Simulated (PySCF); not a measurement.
## Electronic structure of C$_{4}$H$_{10}$O$_{3}$SSi$_{2}$ in real space

```yaml
atoms:
  - { symbol: C, position_ang: [-2.7197, 0.6003, 0.0115] }
  - { symbol: C, position_ang: [-1.3342, 0.6713, -0.5794] }
  - { symbol: O, position_ang: [-0.8855, 1.7533, -0.9968] }
  - { symbol: C, position_ang: [-0.5238, -0.4996, -0.5940] }
  - { symbol: C, position_ang: [-0.8711, -1.8561, 0.0036] }
  - { symbol: Si, position_ang: [0.2845, -0.8953, 1.1363] }
  - { symbol: S, position_ang: [2.3706, -0.9131, 1.0478] }
  - { symbol: Si, position_ang: [2.7663, 0.7384, -0.4495] }
  - { symbol: O, position_ang: [2.8854, -0.0401, -1.8623] }
  - { symbol: O, position_ang: [1.6177, 1.8162, -0.4493] }
  - { symbol: H, position_ang: [-3.3138, -0.1394, -0.5222] }
  - { symbol: H, position_ang: [-3.1973, 1.5733, -0.0696] }
  - { symbol: H, position_ang: [-2.6724, 0.3127, 1.0598] }
  - { symbol: H, position_ang: [0.2182, -0.5095, -1.3826] }
  - { symbol: H, position_ang: [-1.9003, -1.9956, 0.3034] }
  - { symbol: H, position_ang: [-0.5099, -2.6986, -0.5707] }
  - { symbol: H, position_ang: [-0.3222, -0.2462, 2.2798] }
  - { symbol: H, position_ang: [3.9888, 1.3139, 0.0547] }
  - { symbol: H, position_ang: [3.4468, -0.8036, -1.9711] }
  - { symbol: H, position_ang: [0.6666, 1.8284, -0.7928] }
```

Geometry: GFN2-xTB.

All numbers below come from PySCF 2.14.0, PBE0/pcSseg-1, SCF density, gas phase, non-relativistic.

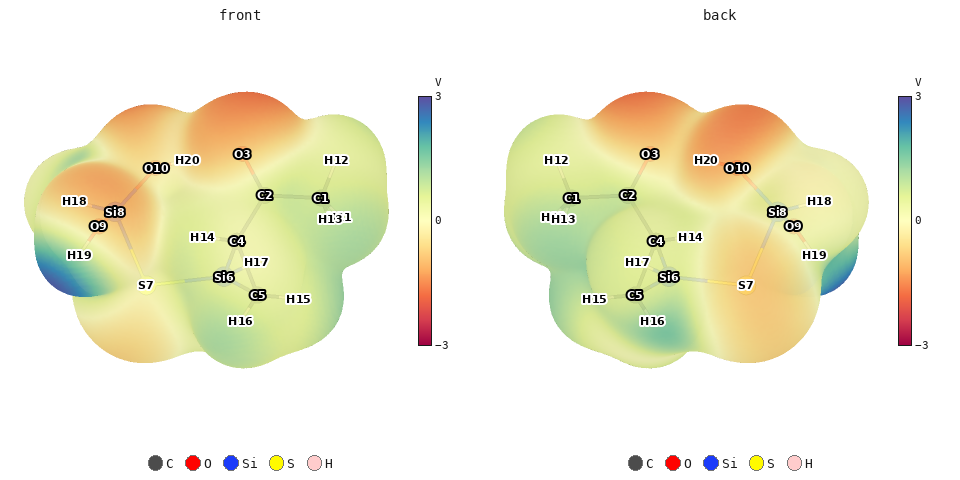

Figure 1. The molecular electrostatic potential painted on the density surface at 0.002 e/bohr³, seen from the front and from behind; the colour scale runs from red (negative) to blue (positive).

Question: Where is the surface potential most negative and most positive?

Answer: The most negative region (about −1.7 V) lies over O3, the most positive (about +2.7 V) over H19. O3 is a likely acceptor of a hydrogen bond.

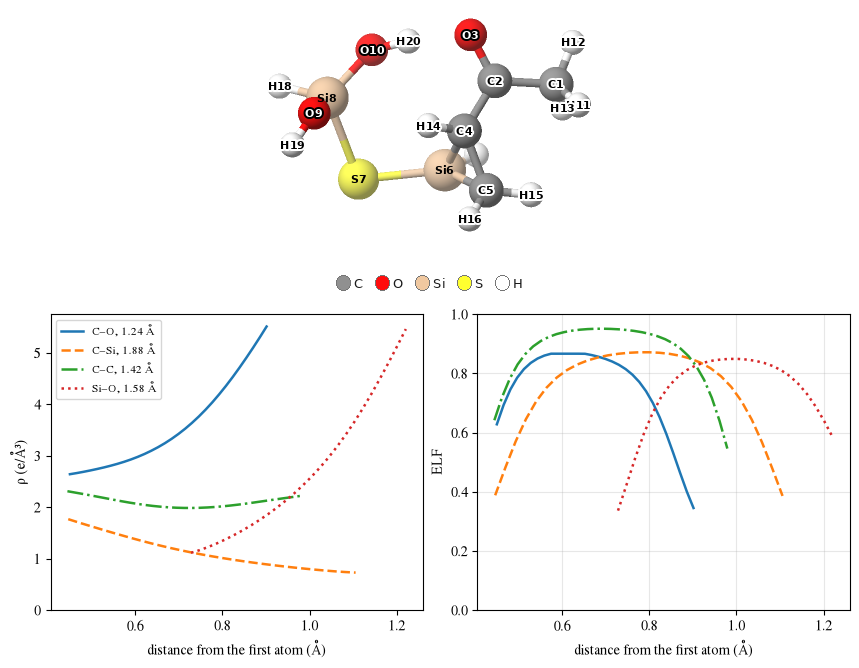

Figure 2. Electron density and ELF along straight lines between neighbouring atoms. The curves leave out the atomic cores. The structure is drawn too.

Question: What can be read from the curves?

Answer: C–O (1.24 Å): the density is about 3 e/Å³ at the midpoint; the ELF peaks at about 0.85 between the atoms (a short, strongly polar bond).
C–Si (1.88 Å): ρ is about 0.85 e/Å³ halfway; the ELF peaks at about 0.85 between the atoms; a shared electron pair.
C–C (1.42 Å): the density is about 2 e/Å³ at the midpoint; the ELF peaks at about 0.95 between the atoms (localised, covalent bonding).
Si–O (1.58 Å): the density is about 1.3 e/Å³ at the midpoint; the ELF peaks at about 0.85 between the atoms: a short, strongly polar bond.

Timing: the PBE0/pcSseg-1 NMR shielding run behind this (20 atoms in its input) took 2.2 min of wall time on one thread of Arm Neoverse N1, with a peak memory of 1.1 GiB. The host was shared, so the time is rough.
